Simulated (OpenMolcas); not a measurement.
## Run report: BH2S, single-point calculation (part 1 of 2)

The run: single-point calculation of BH2S, multiplicity 2, SMILES [BH]S. Method and program: MRCI/STO-3G (OpenMolcas 26.06).

The geometry comes from this level: GFN2-xTB.

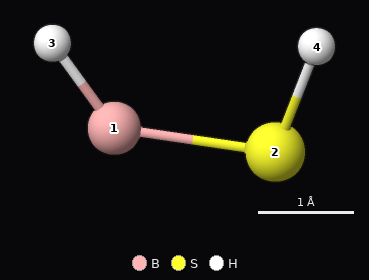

Figure 1. The structure as given in the input (ball-and-stick view, seen at an oblique angle; atoms are numbered from 1 in the order of the input). Bond lengths as drawn: B–H 1.16 Å, B–S 1.72 Å and H–S 1.36 Å.

Input file
```
&GATEWAY
BasLib=$CurrDir
Coord=geom.xyz
Basis=STO-3G
Group=NoSym
&SEWARD
&RASSCF
FileOrb=$CurrDir/step2.RasOrb
Spin=2
Nactel=3 0 0
Inactive=10
Ras2=3
OrbListing=Nothing
&MOTRA
LumOrb
Frozen=6
&GUGA
Electrons=11
Spin=2
Inactive=4
Active=3
CIAll=1
&MRCI
SDCI
```

File geom.xyz
```
4

B      0.385960    -0.347990     0.780090
S     -0.038390     1.109810    -0.031020
H      0.247360    -1.448620     0.442720
H     -0.594920     0.686800    -1.191790
```

Run as:
```bash
export MOLCAS_MEM=1860
pymolcas step5.input > step5.log
```

What the program printed
```
--- Start Module: gateway ---

                                              &GATEWAY

                       available to each process: 1.9 GB of memory, 1 thread

 Basis Set     1 Label: B.STO-3G
 Basis set is read from library:.
 basistype.tbl is not found

 Basis Set     2 Label: S.STO-3G
 Basis set is read from library:.
 basistype.tbl is not found

 Basis Set     3 Label: H.STO-3G
 Basis set is read from library:.
 basistype.tbl is not found

++    Symmetry information:
      ---------------------

                    Character Table for C1

                             E
                    a        1  x, y, xy, Rz, z, xz, Ry, yz, Rx, I
--

++    Basis set information:
      ----------------------

      Basis set label: B.STO-3G.........

      Electronic valence basis set:
      ------------------
      Associated Effective Charge   5.000000 au
      Associated Actual Charge      5.000000 au
      Nuclear Model: Point charge

      Shell  nPrim  nBasis  Cartesian Spherical Contaminant
         s       6       2        X
         p       3       1        X

      Basis set label: S.STO-3G.........

      Electronic valence basis set:
      ------------------
      Associated Effective Charge  16.000000 au
      Associated Actual Charge     16.000000 au
      Nuclear Model: Point charge

      Shell  nPrim  nBasis  Cartesian Spherical Contaminant
         s       9       3        X
         p       6       2        X

      Basis set label: H.STO-3G.........

      Electronic valence basis set:
      ------------------
      Associated Effective Charge   1.000000 au
      Associated Actual Charge      1.000000 au
      Nuclear Model: Point charge

      Shell  nPrim  nBasis  Cartesian Spherical Contaminant
         s       3       1        X
--

++    Molecular structure info:
      -------------------------

                    ************************************************
                    **** Cartesian Coordinates / bohr, angstrom ****
                    ************************************************

     Center  Label                x              y              z                     x              y              z
        1      B1               0.729359      -0.657606       1.474156              0.385960      -0.347990       0.780090
        2      S2              -0.072547       2.097237      -0.058619             -0.038390       1.109810      -0.031020
        3      H3               0.467443      -2.737495       0.836620              0.247360      -1.448620       0.442720
        4      H4              -1.124236       1.297864      -2.252157             -0.594920       0.686800      -1.191790

                    ***************************************
                    *    InterNuclear Distances / bohr    *
                    ***************************************

               1 B1            2 S2            3 H3            4 H4
    1 B1       0.000000
    2 S2       3.252939        0.000000
    3 H3       2.191117        4.946481        0.000000
    4 H4       4.598378        2.560596        5.325233        0.000000

                    *******************************************
                    *    InterNuclear Distances / angstrom    *
                    *******************************************

               1 B1            2 S2            3 H3            4 H4
    1 B1       0.000000
    2 S2       1.721381        0.000000
    3 H3       1.159489        2.617565        0.000000
    4 H4       2.433357        1.355009        2.817992        0.000000
--

            Nuclear Potential Energy             37.63337826 au

--- Stop Module: gateway /rc=_RC_ALL_IS_WELL_ ---

--- Start Module: seward ---

                                              &SEWARD

                       available to each process: 1.9 GB of memory, 1 thread

               SEWARD will generate:
                  Multipole Moment integrals up to order  2
                  Kinetic Energy integrals
                  Nuclear Attraction integrals (point charge)
                  One-Electron Hamiltonian integrals
                  Velocity integrals
                  Orbital angular momentum around (  0.1122   1.2970   0.2873 )
                  Velocity quadrupole around (  0.1122   1.2970   0.2873 )
                  Two-Electron Repulsion integrals

                   Integrals are discarded if absolute value <: 1.00E-14
                   Integral cutoff threshold is set to       <: 1.00E-16

            Nuclear Potential Energy             37.63337826 au

      Basis set specifications :
      Symmetry species         a
      Basis functions           16

--- Stop Module: seward /rc=_RC_ALL_IS_WELL_ ---

--- Start Module: rasscf ---

                                              &RASSCF

                       available to each process: 1.9 GB of memory, 1 thread

      Header of the ONEINT file:
      --------------------------

      OrdInt status: non-squared

      Cartesian coordinates in angstrom:
      -----------------------------------------------------
      No.  Label        X            Y            Z
      -----------------------------------------------------
       1   B1         0.38596000  -0.34799000   0.78009000
       2   S2        -0.03839000   1.10981000  -0.03102000
       3   H3         0.24736000  -1.44862000   0.44272000
       4   H4        -0.59492000   0.68680000  -1.19179000
      -----------------------------------------------------
      Nuclear repulsion energy =   37.63337826

++    Wave function specifications:
      -----------------------------

      Number of closed shell electrons          20
      Number of electrons in active shells       3
      Max number of holes in RAS1 space          0
      Max nr of electrons in RAS3 space          0
      Number of inactive orbitals               10
      Number of active orbitals                  3
      Number of secondary orbitals               3
      Spin quantum number                      0.5
      State symmetry                             1
--

++    Orbital specifications:
      -----------------------

      Symmetry species                           1
                                                 a
      Frozen orbitals                            0
      Inactive orbitals                         10
      Active orbitals                            3
      RAS1 orbitals                              0
      RAS2 orbitals                              3
      RAS3 orbitals                              0
      Secondary orbitals                         3
      Deleted orbitals                           0
      Number of basis functions                 16
--

++    CI expansion specifications:
      ----------------------------

      Number of CSFs                             8
      Number of determinants                     9
      Number of root(s) required                 1
      Root chosen for geometry opt.              1
      CI root used                               1

      highest root included in the CI            1
      max. size of the explicit Hamiltonian      8
--

++    Optimization specifications:
      ----------------------------

      RASSCF algorithm: Conventional
      Maximum number of macro iterations       200
      Maximum number of SX iterations          100
      Threshold for RASSCF energy            1.000E-08
      Threshold for max MO rotation          1.000E-01
      Threshold for max BLB element          1.000E-04
      Level shift parameter                  5.000E-01
      Make Quasi-Newton update
--

      The MO-coefficients are taken from the file:
      step2.RasOrb
      Title: RASSCF average (pseudo-natural) orbitals

      Total molecular charge    0.00

      ************************************************************************************************************************
      *                                            Wave function control section                                             *
      ************************************************************************************************************************

                                         RASSCF iterations: Energy and convergence statistics
                                         ----------------------------------------------------

          iter iter root      energy       change     param      element    value   shift minimum  type update hh:mm:ss
 Nr of preliminary CI iterations:   1
        1   1    4    1  -418.64929452    0.00E+00   1.40E-05   10  14 1  1.08E-05   0.17   0.00    SX    NO    0:00:00
        2   1    3    1  -418.64929452   -2.46E-10  -8.64E-06   10  14 1  3.51E-06   0.17   0.00    SX    NO    0:00:00
        3   1    3    1  -418.64929452   -4.28E-11  -5.46E-06   10  14 1  2.28E-06   0.17   0.00    SX    NO    0:00:00
        4   1    3    1  -418.64929452   -1.56E-11  -4.78E-06   10  14 1  1.13E-06   0.17   0.00    SX    NO    0:00:00
      Convergence after  4 iterations
        5   1    3    1  -418.64929452   -6.37E-12  -4.78E-06   10  14 1  6.35E-07   0.17   0.00    SX    NO    0:00:00

      ************************************************************************************************************************
                                                      Wave function printout:
                       occupation of active orbitals, and spin coupling of open shells (u,d: Spin up or down)
      ************************************************************************************************************************

      Note: transformation to natural orbitals
      has been made, which may change the order of the CSFs.

      printout of CI-coefficients larger than  0.05 for root  1
      energy=    -418.649295
      conf/sym  111     Coeff  Weight
             1  2u0   0.99608 0.99218
             8  0u2   0.07903 0.00625

      Natural orbitals and occupation numbers for root  1
      sym 1:   1.985766   1.000034   0.014199

      ************************************************************************************************************************
      *                                                    Final results                                                     *
      ************************************************************************************************************************

++    Final optimization conditions:
      ------------------------------

      Average CI energy                            -418.64929452
      RASSCF energy for state  1                   -418.64929452
      Super-CI energy                                -0.00000000
      RASSCF energy change                           -0.00000000
      Max change in MO coefficients               4.067E-06
      Max non-diagonal density matrix element    -4.782E-06
      Maximum BLB matrix element                  6.352E-07
      (orbital pair  10,  14 in symmetry   1)
      Norm of electronic gradient            1.133E-06
--

      Final state energy(ies):
      ------------------------

::    RASSCF root number  1 Total energy:   -418.64929452
      Von Neumann Entropy (Root   1) =  0.56090

      Mulliken population analysis for root number:  1
      -----------------------------------------------

++    Molecular charges:
      ------------------

      Mulliken charges per centre
      ---------------------------

                B1      S2      H3      H4
      Total    4.9795 15.9243  1.0754  1.0208

      N-E      0.0205  0.0757 -0.0754 -0.0208

      Total electronic charge=   23.000000

      Total            charge=   -0.000000
--

      Expectation values of various properties for root number:  1
      -----------------------------------------------------------

++    Molecular properties:
      ---------------------

      Charge (e):
                      =   -0.0000
      Dipole Moment (debye):
      Origin of the operator (angstrom)=    0.0594    0.6864    0.1520
                   X= -3.2261E-01               Y= -1.3962E-01               Z= -6.8262E-01           Total=  7.6782E-01
      Quadrupole Moment (debye*angstrom):
      Origin of the operator (angstrom)=    0.0594    0.6864    0.1520
                  XX= -1.6932E+01              XY=  2.7109E-01              XZ=  8.2939E-02              YY= -1.9718E+01
                  YZ=  3.7174E-01              ZZ= -1.6714E+01
      In traceless form (debye*angstrom)
                  XX=  1.2838E+00              XY=  4.0663E-01              XZ=  1.2441E-01              YY= -2.8951E+00
                  YZ=  5.5762E-01              ZZ=  1.6113E+00
--

      Mulliken spin population analysis for root number:  1
      ---------------------------------------------------

++    Molecular charges:
      ------------------

      Mulliken spin population per centre
      ---------------------------

                B1      S2      H3      H4
      Total    0.9927 -0.0253  0.0097  0.0229

      Total electronic spin=    1.000000
--

      Average orbitals are written to the RASORB file
      Natural orbitals for root   1 are written to the RASORB.1 file
      Spin density orbitals for root   1 are written to the SPDORB.1 file

--- Stop Module: rasscf /rc=_RC_ALL_IS_WELL_ ---

--- Start Module: motra ---

                                               &MOTRA

                       available to each process: 1.9 GB of memory, 1 thread

      *** WARNING: Default frozen orbitals is overwritten by user input.
      *** Default values:   6

      Header of the integral files:

      Header of MO coefficients source file:
      * RASSCF average (pseudo-natural) orbitals

      Cartesian coordinates in angstrom:
      -----------------------------------------------------
      No.  Label        X            Y            Z
      -----------------------------------------------------
       1   B1         0.38596000  -0.34799000   0.78009000
       2   S2        -0.03839000   1.10981000  -0.03102000
       3   H3         0.24736000  -1.44862000   0.44272000
       4   H4        -0.59492000   0.68680000  -1.19179000
      -----------------------------------------------------
      Nuclear repulsion energy =   37.63337826

      Orbital specifications:
      -----------------------

      Symmetry species:              1
      Number of basis functions:    16
      Frozen orbitals:               6
      Deleted orbitals:              0
      Number of orbitals used:      10

       SYMMETRY  BASIS FUNCTIONS       ORBITALS      INTEGRALS   CPU(SEC)  I/O(SEC)
        1 1 1 1   16  16  16  16    10  10  10  10        1540       0.00      0.00

       TOTAL CPU TIME(SEC)    0.00TOTAL I/O TIME(SEC)    0.00

--- Stop Module: motra /rc=_RC_ALL_IS_WELL_ ---

--- Start Module: guga ---

                                               &GUGA

                       available to each process: 1.9 GB of memory, 1 thread
```

The OpenMolcas run behind this (4 atoms in its input) needed 1.9 s (wall time) on one thread of Arm Neoverse V1. The host was shared with other jobs.
